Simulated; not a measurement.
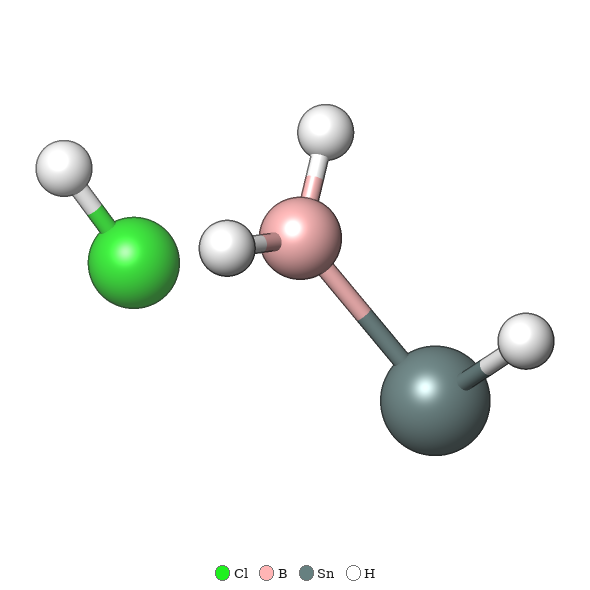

Rendered structure (ball-and-stick style). Every bond is drawn as one stick, whatever its order.

Computed geometry: PBE0-D4/def2-TZVP optimisation. No frequency run is at hand to confirm it as a minimum.

What does the picture show?

It has 7 atoms: 1 boron, 1 chlorine, 4 hydrogen and 1 tin (BClH4Sn). Judged by distances it falls into 2 fragments: HCl, BH3Sn. This geometry has Cs symmetry. Coordination, clear cases only: 1 Sn bent.

The PBE0-D4/def2-TZVP run behind this (7 atoms in its input) took 30 s on 2 threads of Arm Neoverse V2. The host was shared with other jobs. The program was a development build.
